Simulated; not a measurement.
**C$_{2}$H$_{4}$OSi: density, localisation and related maps**

Input file:

```
crystal:
  periodic: [false, false, false]
  atoms:
    - {symbol: O, position_ang: [-0.292539, 1.896987, -0.410049]}
    - {symbol: C, position_ang: [0.465832, 1.121578, 0.351828]}
    - {symbol: C, position_ang: [0.344642, -0.220468, 0.519609]}
    - {symbol: Si, position_ang: [-0.984566, -1.128239, -0.367756]}
    - {symbol: H, position_ang: [-0.969187, 1.344969, -0.844128]}
    - {symbol: H, position_ang: [1.231681, 1.713606, 0.849660]}
    - {symbol: H, position_ang: [-0.656464, -2.509827, 0.168675]}
    - {symbol: H, position_ang: [1.072660, -0.663943, 1.191442]}
basis:
  gaussian: {orbitals: def2-TZVPP}
hamiltonian: {xc: pbe0, dispersion: d4}
output: {orbitals: {seedname: orbitals}}
```

Command:

```sh
dft run in.yaml --threads 2 --pin off --events-out ev --progress --plain --max-ram 4352MiB
```

Geometry: PBE0-D4/def2-TZVP.

Method: RKS PBE0-D4/def2-TZVPP.

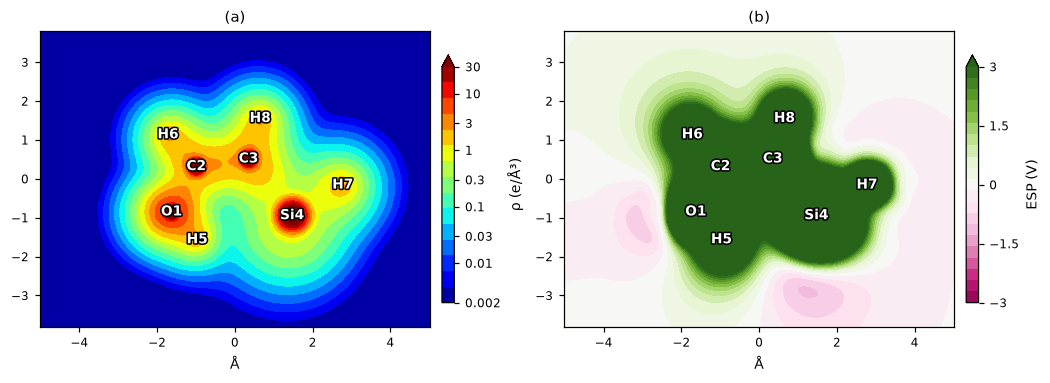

Figure 1. (a) electron density; (b) electrostatic potential on the molecular plane.

**Read the bonding off the picture.**

Atoms in the plane: O, C, Si and H. C–O (1.33 Å): ρ is about 2.5 e/Å³ halfway. C–C (1.36 Å): ρ is about 2.3 e/Å³ halfway. C–Si (1.84 Å): ρ at the midpoint is about 0.98 e/Å³. O–H (0.98 Å): ρ is about 3.8 e/Å³ halfway. C–H (1.09 Å): ρ at the midpoint is about 2 e/Å³. In this plane, outside the dense part of the molecule, the potential is most negative (−1.0 V) near Si4.

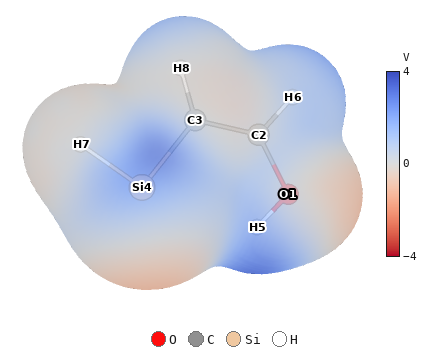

Figure 2. The molecular electrostatic potential painted on the density surface at 0.004 e/bohr³, seen at a tilt; the colour scale runs from red (negative) to blue (positive).

**Which sites attract a positive test charge, and which a negative one?**

A positive charge is drawn to the negative regions and a negative charge to the positive ones. The most negative region (about −1.0 V) lies over Si4, the most positive (about +2.9 V) over H5.

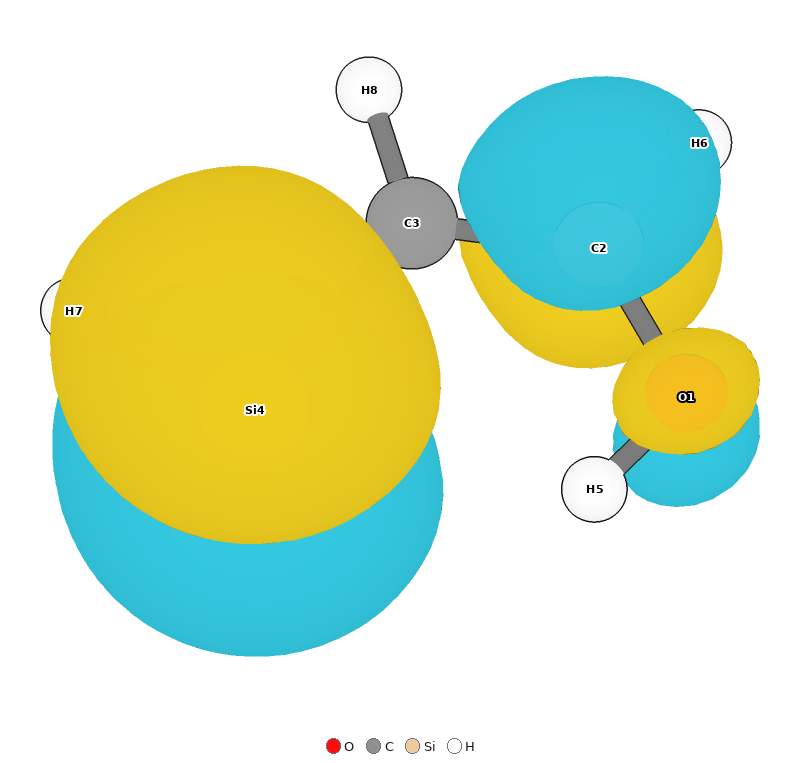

Figure 3. The LUMO at ±0.1 Å⁻³ᐟ² (yellow and cyan are the two phases), seen at a tilt.

**What is the character of this orbital?**

Its weight (Hirshfeld) is mainly on Si4 (about 65 %), C2 (about 15 %) and C3 (about 5 %); it changes sign across the molecular plane (π type). Its energy is −2.62 eV.

Run time: the PBE0-D4/def2-TZVPP run behind this (8 atoms in its input) took 2.2 s of wall time on 2 threads of Arm Neoverse V2. The host was shared with other jobs. The program was a development build.
